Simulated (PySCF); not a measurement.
Run report: C2HF2, geometry relaxation

The run: geometry relaxation of C2HF2, multiplicity 2, SMILES [CH]=C(F)F. Method and program: SVWN5/def2-SVP, UKS (PySCF 2.14.0).

The geometry comes from this level: PBE0-D4/def2-TZVP symmetrised. Figures and captions count atoms from 1; the log counts them from 0 in places.

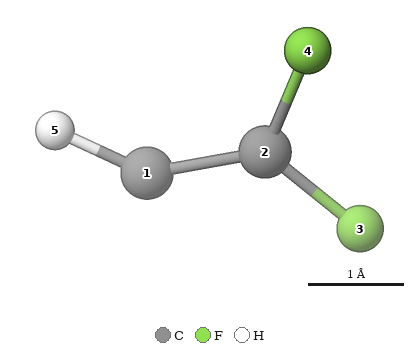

Figure 1. The structure as given in the input (ball-and-stick view, seen at a tilt; atoms are numbered from 1 in the order of the input).

The input (run.py)
```python
# [CH]=C(F)F
from pyscf import gto, dft, symm
from pyscf.hessian import thermo
from pyscf.geomopt.geometric_solver import kernel as optimise

mol = gto.M(
    atom='geometry.xyz',
    verbose=3,
    charge=0,
    basis='def2-svp',
    max_memory=1860,
    spin=1,
)

myscf = dft.UKS(mol)
myscf.xc = 'svwn'
myscf.conv_tol = 1e-10
myscf.grids.level = 4
converged, mol_eq = optimise(myscf, maxsteps=80)
print('converged:', converged)
print(mol_eq.tostring())

myscf.reset(mol_eq)
mol = mol_eq
myscf.kernel()
energy = myscf.e_tot
print('Final energy', energy)
hess = myscf.Hessian().kernel()
modes = thermo.harmonic_analysis(mol, hess)
thermo.dump_normal_mode(mol, modes)
symm.geom.TOLERANCE = 1e-3  # for the symmetry number
th = thermo.thermo(myscf, modes['freq_au'], 298.15, 101325)
thermo.dump_thermo(mol, th)
```

File geometry.xyz
```
5

C     -0.209974     1.453543    -0.151047
C     -0.018174     0.174743    -0.011547
F      0.862026    -0.370857     0.796353
F     -0.674374    -0.772357    -0.656447
H     -0.818374     2.145343    -0.699547
```

Machine: 1 thread of Arm Neoverse V1, 24 GiB of memory available, shared host.

Run as:
```bash
OMP_NUM_THREADS=1 python run.py
```

What the program printed
```
#|     Arguments passed to driver run_optimizer():      |#
customengine              <pyscf.geomopt.geometric_solver.PySCFEngine object>
maxiter                   80
----------------------------------------------------------
Custom engine selected.
Bonds will be generated from interatomic distances less than 1.20 times sum of covalent radii
15 internal coordinates being used (instead of 15 Cartesians)
Internal coordinate system (atoms numbered from 1):
Distance 1-2
Distance 1-5
Distance 2-3
Distance 2-4
Angle 2-1-5
Angle 1-2-4
Angle 3-2-4
Out-of-Plane 2-1-3-4
Dihedral 5-1-2-3
Dihedral 5-1-2-4
Translation-X 1-5
Translation-Y 1-5
Translation-Z 1-5
Rotation-A 1-5
Rotation-B 1-5
Rotation-C 1-5
<class 'geometric.internal.Distance'> : 4
<class 'geometric.internal.Angle'> : 3
<class 'geometric.internal.OutOfPlane'> : 1
<class 'geometric.internal.Dihedral'> : 2
<class 'geometric.internal.TranslationX'> : 1
<class 'geometric.internal.TranslationY'> : 1
<class 'geometric.internal.TranslationZ'> : 1
<class 'geometric.internal.RotationA'> : 1
<class 'geometric.internal.RotationB'> : 1
<class 'geometric.internal.RotationC'> : 1
> ===== Optimization Info: ====
> Job type: Energy minimization
> Maximum number of optimization cycles: 80
> Initial / maximum trust radius (Angstrom): 0.100 / 0.300
> Convergence Criteria:
> Will converge when all 5 criteria are reached:
>  |Delta-E| < 1.00e-06
>  RMS-Grad  < 3.00e-04
>  Max-Grad  < 4.50e-04
>  RMS-Disp  < 1.20e-03
>  Max-Disp  < 1.80e-03
> === End Optimization Info ===

Geometry optimization cycle 1
Cartesian coordinates (Angstrom)
 Atom        New coordinates             dX        dY        dZ
   C  -0.209974   1.453543  -0.151047    0.000000  0.000000  0.000000
   C  -0.018174   0.174743  -0.011547    0.000000  0.000000  0.000000
   F   0.862026  -0.370857   0.796353    0.000000  0.000000  0.000000
   F  -0.674374  -0.772357  -0.656447    0.000000  0.000000  0.000000
   H  -0.818374   2.145343  -0.699547    0.000000  0.000000  0.000000

WARN: Mole.unit (angstrom) is changed to Bohr

WARN: HOMO -0.247445261775324 >= LUMO -0.247445261775324

converged SCF energy = -274.195348921975  <S^2> = 0.75645583  2S+1 = 2.0064454
--------------- UKS_Scanner gradients ---------------
         x                y                z
0 C    -0.0041533505    -0.0051579033    -0.0040538180
1 C    -0.0044339603     0.0206686051    -0.0035104192
2 F     0.0019024509    -0.0010999437     0.0017313165
3 F    -0.0014705163    -0.0028552780    -0.0014621607
4 H     0.0081661109    -0.0115743828     0.0072903318
----------------------------------------------
cycle 1: E = -274.195348922  dE = -274.195  norm(grad) = 0.0281699
Step    0 : Gradient = 1.260e-02/2.143e-02 (rms/max) Energy = -274.1953489220
Hessian Eigenvalues: 2.30000e-02 3.15311e-02 5.00000e-02 ... 6.18284e-01 6.35938e-01 6.70250e-01

Geometry optimization cycle 2
Cartesian coordinates (Angstrom)
 Atom        New coordinates             dX        dY        dZ
   C  -0.213590   1.454835  -0.154343   -0.003616  0.001292 -0.003296
   C  -0.014426   0.163931  -0.008182    0.003748 -0.010812  0.003365
   F   0.863883  -0.381321   0.798233    0.001857 -0.010464  0.001880
   F  -0.668999  -0.781162  -0.651566    0.005375 -0.008805  0.004881
   H  -0.826307   2.175132  -0.706125   -0.007933  0.029789 -0.006578
converged SCF energy = -274.19594130576  <S^2> = 0.75686155  2S+1 = 2.0068498
--------------- UKS_Scanner gradients ---------------
         x                y                z
0 C     0.0006219859     0.0002908982     0.0005937157
1 C    -0.0004074347     0.0023839000    -0.0003168146
2 F     0.0008932566    -0.0019166997     0.0007618085
3 F    -0.0001940588    -0.0011738129    -0.0002113402
4 H    -0.0009026786     0.0003964589    -0.0008320418
----------------------------------------------
cycle 2: E = -274.195941306  dE = -0.000592384  norm(grad) = 0.0038665
Step    1 : Displace = 1.678e-02/3.128e-02 (rms/max) Trust = 1.000e-01 (=) Grad = 1.729e-03/2.439e-03 (rms/max) E (change) = -274.1959413058 (-5.924e-04) Quality = 0.948
Hessian Eigenvalues: 2.30000e-02 3.15311e-02 4.99981e-02 ... 6.06368e-01 6.27822e-01 7.02678e-01

Geometry optimization cycle 3
Cartesian coordinates (Angstrom)
 Atom        New coordinates             dX        dY        dZ
   C  -0.213919   1.450633  -0.154715   -0.000329 -0.004203 -0.000372
   C  -0.018480   0.158678  -0.011912   -0.004054 -0.005253 -0.003730
   F   0.863863  -0.369158   0.799057   -0.000021  0.012164  0.000825
   F  -0.671063  -0.787548  -0.653587   -0.002064 -0.006386 -0.002021
   H  -0.820432   2.179843  -0.700575    0.005874  0.004711  0.005550
converged SCF energy = -274.195947976949  <S^2> = 0.75687932  2S+1 = 2.0068675
--------------- UKS_Scanner gradients ---------------
         x                y                z
0 C     0.0015293765     0.0001157447     0.0014366890
1 C    -0.0002778066    -0.0012394776    -0.0003021215
2 F     0.0003731172     0.0014312577     0.0003817316
3 F    -0.0009686184    -0.0006071330    -0.0009222610
4 H    -0.0006488086     0.0002854325    -0.0005975904
----------------------------------------------
cycle 3: E = -274.195947977  dE = -6.67119e-06  norm(grad) = 0.00338697
Step    2 : Displace = 8.491e-03/1.222e-02 (rms/max) Trust = 1.414e-01 (+) Grad = 1.515e-03/2.102e-03 (rms/max) E (change) = -274.1959479769 (-6.671e-06) Quality = 0.211
Hessian Eigenvalues: 2.29999e-02 3.15311e-02 4.99663e-02 ... 5.87365e-01 6.61440e-01 7.47266e-01

Geometry optimization cycle 4
Cartesian coordinates (Angstrom)
 Atom        New coordinates             dX        dY        dZ
   C  -0.215723   1.451353  -0.156343   -0.001804  0.000720 -0.001628
   C  -0.016988   0.160630  -0.010324    0.001492  0.001952  0.001588
   F   0.862958  -0.373990   0.798346   -0.000905 -0.004833 -0.000711
   F  -0.669289  -0.784805  -0.651775    0.001774  0.002742  0.001813
   H  -0.821329   2.179897  -0.701480   -0.000897  0.000054 -0.000904
converged SCF energy = -274.195968321954  <S^2> = 0.75684266  2S+1 = 2.006831
--------------- UKS_Scanner gradients ---------------
         x                y                z
0 C     0.0003102701     0.0003351956     0.0002999318
1 C    -0.0000728635    -0.0004782168    -0.0000861400
2 F    -0.0000946840     0.0001734926    -0.0000984295
3 F     0.0000202390     0.0001438277     0.0000286629
4 H    -0.0001533835    -0.0001904060    -0.0001476349
----------------------------------------------
cycle 4: E = -274.195968322  dE = -2.0345e-05  norm(grad) = 0.000832016
Step    3 : Displace = 3.317e-03/4.928e-03 (rms/max) Trust = 4.245e-03 (-) Grad = 3.721e-04/5.464e-04 (rms/max) E (change) = -274.1959683220 (-2.035e-05) Quality = 1.089
Hessian Eigenvalues: 2.29999e-02 3.15311e-02 4.99093e-02 ... 6.08460e-01 6.59077e-01 7.65516e-01

Geometry optimization cycle 5
Cartesian coordinates (Angstrom)
 Atom        New coordinates             dX        dY        dZ
   C  -0.216896   1.450871  -0.157387   -0.001174 -0.000481 -0.001045
   C  -0.017358   0.160491  -0.010468   -0.000370 -0.000139 -0.000143
   F   0.862563  -0.373864   0.798483   -0.000394  0.000127  0.000137
   F  -0.668981  -0.785754  -0.651395    0.000309 -0.000949  0.000380
   H  -0.820328   2.182403  -0.700567    0.001002  0.002506  0.000912
converged SCF energy = -274.195970706419  <S^2> = 0.75682948  2S+1 = 2.0068179
--------------- UKS_Scanner gradients ---------------
         x                y                z
0 C     0.0001085419     0.0002980317     0.0001100271
1 C     0.0000049492    -0.0003923382    -0.0000151857
2 F    -0.0001208215     0.0000500139    -0.0001247920
3 F     0.0000921038     0.0001854090     0.0000987220
4 H    -0.0000747771    -0.0001569684    -0.0000719762
----------------------------------------------
cycle 5: E = -274.195970706  dE = -2.38447e-06  norm(grad) = 0.000622562
Step    4 : Displace = 1.522e-03/2.403e-03 (rms/max) Trust = 6.004e-03 (+) Grad = 2.784e-04/3.927e-04 (rms/max) E (change) = -274.1959707064 (-2.384e-06) Quality = 1.605
Hessian Eigenvalues: 2.29992e-02 3.15278e-02 3.90850e-02 ... 6.08025e-01 6.62396e-01 8.59594e-01

Geometry optimization cycle 6
Cartesian coordinates (Angstrom)
 Atom        New coordinates             dX        dY        dZ
   C  -0.218922   1.449908  -0.159107   -0.002025 -0.000963 -0.001720
   C  -0.018622   0.160086  -0.011043   -0.001264 -0.000405 -0.000576
   F   0.861660  -0.372787   0.798891   -0.000903  0.001077  0.000408
   F  -0.668849  -0.788032  -0.651061    0.000131 -0.002278  0.000334
   H  -0.817917   2.187645  -0.698456    0.002411  0.005242  0.002112
converged SCF energy = -274.195972777817  <S^2> = 0.75680516  2S+1 = 2.0067936
--------------- UKS_Scanner gradients ---------------
         x                y                z
0 C    -0.0000430265     0.0000629209    -0.0000447141
1 C     0.0000500349    -0.0000861776     0.0000547358
2 F    -0.0000448543    -0.0000181509    -0.0000614203
3 F     0.0000444436     0.0000550740     0.0000440793
4 H     0.0000039543    -0.0000286397     0.0000049140
----------------------------------------------
cycle 6: E = -274.195972778  dE = -2.0714e-06  norm(grad) = 0.000186174
Step    5 : Displace = 3.173e-03/4.992e-03 (rms/max) Trust = 8.491e-03 (+) Grad = 8.326e-05/1.137e-04 (rms/max) E (change) = -274.1959727778 (-2.071e-06) Quality = 1.120
Hessian Eigenvalues: 2.29969e-02 3.14912e-02 3.48868e-02 ... 6.02888e-01 6.62389e-01 8.44115e-01

Geometry optimization cycle 7
Cartesian coordinates (Angstrom)
 Atom        New coordinates             dX        dY        dZ
   C  -0.219060   1.449935  -0.159175   -0.000138  0.000027 -0.000068
   C  -0.018962   0.160125  -0.011248   -0.000340  0.000039 -0.000204
   F   0.861211  -0.372567   0.799055   -0.000448  0.000221  0.000164
   F  -0.669148  -0.788160  -0.651187   -0.000299 -0.000128 -0.000127
   H  -0.817424   2.188555  -0.698037    0.000493  0.000910  0.000418
converged SCF energy = -274.195972847245  <S^2> = 0.75680228  2S+1 = 2.0067907
--------------- UKS_Scanner gradients ---------------
         x                y                z
0 C    -0.0000182406     0.0000017068    -0.0000146383
1 C     0.0000366809    -0.0000074486     0.0000057495
2 F    -0.0000074421    -0.0000021248    -0.0000113929
3 F     0.0000002726    -0.0000009645     0.0000128855
4 H    -0.0000006341    -0.0000060312     0.0000051520
----------------------------------------------
cycle 7: E = -274.195972847  dE = -6.94279e-08  norm(grad) = 4.90306e-05
```

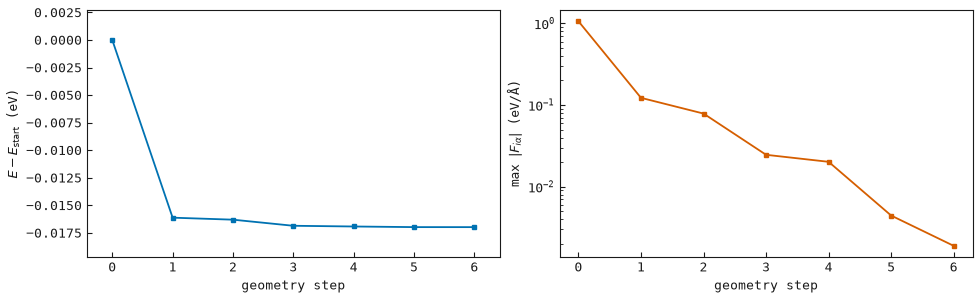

Figure 2. Progress of the relaxation, step by step (steps are counted from 0).

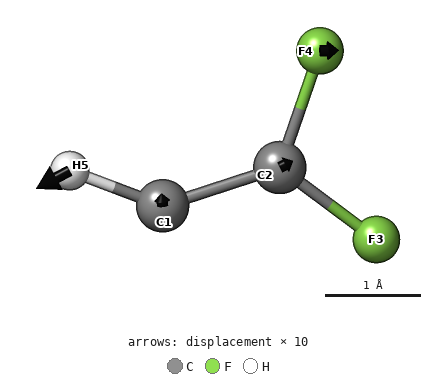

Figure 3. The starting structure with the displacements as black arrows, magnified 10 times (ball-and-stick view, seen at a tilt). The two geometries are laid on each other by the best rigid fit. Over 6 geometry steps the energy falls by 0.017 eV. The largest force component goes from 1.1 to 0.0019 eV/Å. H5 moves most after the best rigid fit: 0.041 Å. By element the largest moves are H 0.041 Å, F 0.020 Å, C 0.016 Å. Among the contacts that change: C1–H5 1.072 → 1.093 Å, C1–C2 1.301 → 1.314 Å, C2–F4 1.320 → 1.316 Å. Among the angles that change: C2–C1–H5 140.6° → 143.4°. (Atoms are counted from 1 in the order of the input.)

```
Step    6 : Displace = 4.331e-04/6.344e-04 (rms/max) Trust = 1.201e-02 (+) Grad = 2.193e-05/3.787e-05 (rms/max) E (change) = -274.1959728472 (-6.943e-08) Quality = 1.171
Hessian Eigenvalues: 2.29969e-02 3.14912e-02 3.48868e-02 ... 6.02888e-01 6.62389e-01 8.44115e-01
Converged! =D

converged: True
C          -0.21906030        1.44993507       -0.15917532
C          -0.01896216        0.16012474       -0.01124794
F           0.86121141       -0.37256662        0.79905483
F          -0.66914805       -0.78816014       -0.65118724
H          -0.81742425        2.18855482       -0.69803718

WARN: HOMO -0.242382998525225 >= LUMO -0.242382998525225

converged SCF energy = -274.195972847251  <S^2> = 0.75680223  2S+1 = 2.0067907
Final energy -274.1959728472509
Mode                                 0                   1                   2
Irrep
Freq [cm^-1]                      388.7949            508.0296            551.3994
Reduced mass [au]                   1.7689              1.2504             13.3992
Force const [Dyne/A]                0.1575              0.1901              2.4003
Char temp [K]                     559.3893            730.9415            793.3409
Normal mode                   x     y     z       x     y     z       x     y     z
       0   C                 0.06  0.02  0.06    0.08  0.00 -0.09    0.05 -0.09  0.04
       1   C                -0.06 -0.00 -0.05   -0.03 -0.00  0.03   -0.00 -0.09 -0.00
       2   F                -0.03  0.06 -0.03   -0.01 -0.00  0.01    0.07  0.11  0.07
       3   F                 0.01 -0.10  0.01    0.01  0.00 -0.01   -0.10  0.01 -0.09
       4   H                 0.38  0.50  0.37   -0.61 -0.02  0.64    0.03 -0.12  0.02
Mode                                 3                   4                   5
Irrep
Freq [cm^-1]                      620.5202            656.9552            989.1945
Reduced mass [au]                   7.2378              2.3633             11.7186
Force const [Dyne/A]                1.6420              0.6009              6.7560
Char temp [K]                     892.7903            945.2122           1423.2306
Normal mode                   x     y     z       x     y     z       x     y     z
       0   C                 0.04  0.00 -0.05    0.12  0.07  0.12   -0.02  0.16 -0.01
       1   C                -0.17 -0.01  0.19   -0.03  0.00 -0.03   -0.00  0.07  0.00
       2   F                 0.04  0.00 -0.04   -0.05  0.04 -0.05    0.08 -0.05  0.07
       3   F                 0.03  0.00 -0.04    0.01 -0.06  0.01   -0.06 -0.10 -0.06
       4   H                 0.17  0.01 -0.18   -0.26 -0.49 -0.26   -0.09  0.08 -0.09
Mode                                 6                   7                   8
Irrep
Freq [cm^-1]                     1289.8533           1769.4460           3280.5099
Reduced mass [au]                  12.9839              8.4118              1.1114
Force const [Dyne/A]               12.7273             15.5171              7.0470
Char temp [K]                    1855.8118           2545.8388           4719.9233
Normal mode                   x     y     z       x     y     z       x     y     z
       0   C                 0.01  0.02  0.01    0.02 -0.15  0.02   -0.04  0.07 -0.04
       1   C                -0.17 -0.05 -0.16   -0.04  0.23 -0.03    0.00 -0.01  0.00
       2   F                 0.06 -0.04  0.06    0.02 -0.02  0.02    0.00 -0.00  0.00
       3   F                 0.04  0.06  0.04   -0.01 -0.02 -0.01   -0.00  0.00 -0.00
       4   H                -0.03 -0.03 -0.03    0.08 -0.17  0.07    0.51 -0.65  0.46
temperature 298.1500 [K]
pressure 101325.00 [Pa]
Rotational constants [GHz] 11.64387 10.92622 5.63682
Symmetry number 1
Zero-point energy (ZPE) 0.02291 [Eh]   60140.478 [J/mol]
                           tot       elec      trans        rot        vib
Entropy [J/mol/K]       277.948      5.763    160.423     98.827     12.934
Cv [J/mol/K]             51.454      0.000     12.472     12.472     26.510
Cp [J/mol/K]             59.768      0.000     20.786     12.472     26.510
Internal energy [J/mol]                      3718.434   3718.434  62921.656
Internal energy [Eh]   -274.16917  -274.19597
Enthalpy [J/mol]                             6197.391   3718.434  62921.656
Enthalpy [Eh]          -274.16823
Gibbs free energy [J/mol]                  -41632.732 -25746.922  59065.286
Gibbs free energy [Eh] -274.19979
```

Trajectory as extended XYZ (Å, eV, eV/Å), 7 frames, from step=0 to step=6
```
5
Properties=species:S:1:pos:R:3:forces:R:3 step=0 energy=-7461.23555
C    -0.2100    1.4535   -0.1510    0.2136   0.2652   0.2085
C    -0.0182    0.1747   -0.0115    0.2280  -1.0628   0.1805
F     0.8620   -0.3709    0.7964   -0.0978   0.0566  -0.0890
F    -0.6744   -0.7724   -0.6564    0.0756   0.1468   0.0752
H    -0.8184    2.1453   -0.6995   -0.4199   0.5952  -0.3749
5
Properties=species:S:1:pos:R:3:forces:R:3 step=1 energy=-7461.25167
C    -0.2136    1.4548   -0.1543   -0.0320  -0.0150  -0.0305
C    -0.0144    0.1639   -0.0082    0.0210  -0.1226   0.0163
F     0.8639   -0.3813    0.7982   -0.0459   0.0986  -0.0392
F    -0.6690   -0.7812   -0.6516    0.0100   0.0604   0.0109
H    -0.8263    2.1751   -0.7061    0.0464  -0.0204   0.0428
5
Properties=species:S:1:pos:R:3:forces:R:3 step=2 energy=-7461.25185
C    -0.2139    1.4506   -0.1547   -0.0786  -0.0060  -0.0739
C    -0.0185    0.1587   -0.0119    0.0143   0.0637   0.0155
F     0.8639   -0.3692    0.7991   -0.0192  -0.0736  -0.0196
F    -0.6711   -0.7875   -0.6536    0.0498   0.0312   0.0474
H    -0.8204    2.1798   -0.7006    0.0334  -0.0147   0.0307
5
Properties=species:S:1:pos:R:3:forces:R:3 step=3 energy=-7461.25240
C    -0.2157    1.4514   -0.1563   -0.0160  -0.0172  -0.0154
C    -0.0170    0.1606   -0.0103    0.0037   0.0246   0.0044
F     0.8630   -0.3740    0.7983    0.0049  -0.0089   0.0051
F    -0.6693   -0.7848   -0.6518   -0.0010  -0.0074  -0.0015
H    -0.8213    2.1799   -0.7015    0.0079   0.0098   0.0076
5
Properties=species:S:1:pos:R:3:forces:R:3 step=4 energy=-7461.25247
C    -0.2169    1.4509   -0.1574   -0.0056  -0.0153  -0.0057
C    -0.0174    0.1605   -0.0105   -0.0003   0.0202   0.0008
F     0.8626   -0.3739    0.7985    0.0062  -0.0026   0.0064
F    -0.6690   -0.7858   -0.6514   -0.0047  -0.0095  -0.0051
H    -0.8203    2.1824   -0.7006    0.0038   0.0081   0.0037
5
Properties=species:S:1:pos:R:3:forces:R:3 step=5 energy=-7461.25252
C    -0.2189    1.4499   -0.1591    0.0022  -0.0032   0.0023
C    -0.0186    0.1601   -0.0110   -0.0026   0.0044  -0.0028
F     0.8617   -0.3728    0.7989    0.0023   0.0009   0.0032
F    -0.6688   -0.7880   -0.6511   -0.0023  -0.0028  -0.0023
H    -0.8179    2.1876   -0.6985   -0.0002   0.0015  -0.0003
5
Properties=species:S:1:pos:R:3:forces:R:3 step=6 energy=-7461.25252
C    -0.2191    1.4499   -0.1592    0.0009  -0.0001   0.0008
C    -0.0190    0.1601   -0.0112   -0.0019   0.0004  -0.0003
F     0.8612   -0.3726    0.7991    0.0004   0.0001   0.0006
F    -0.6691   -0.7882   -0.6512    0.0000   0.0001  -0.0007
H    -0.8174    2.1886   -0.6980    0.0000   0.0003  -0.0003
```

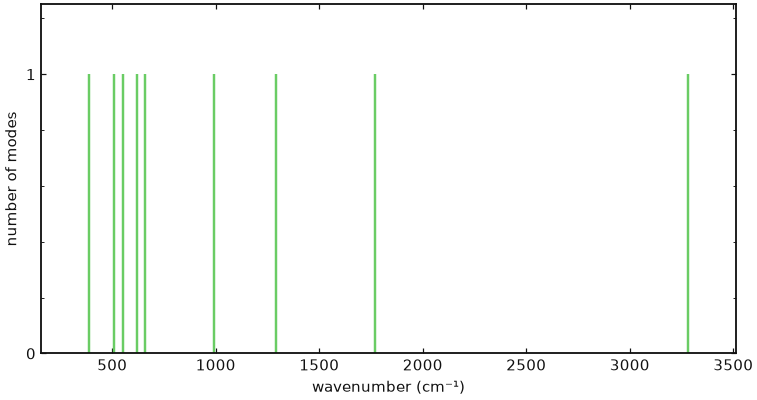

Figure 4. Harmonic vibrational wavenumbers from the force constants; neighbouring modes closer than 13 cm⁻¹ are counted in one stick. 9 modes from 389 to 3281 cm⁻¹, none imaginary.

Summary

- outcome: converged
- total energy: −274.195973 hartree
- basis functions: 61
- ⟨S²⟩: 0.757
- zero-point energy: 0.022906 hartree
- dipole moment: 0.99 D
- wavenumbers, lowest and highest: 389 and 3281 cm⁻¹
- wall time: 2.1 min
- peak memory: 0.73 GiB
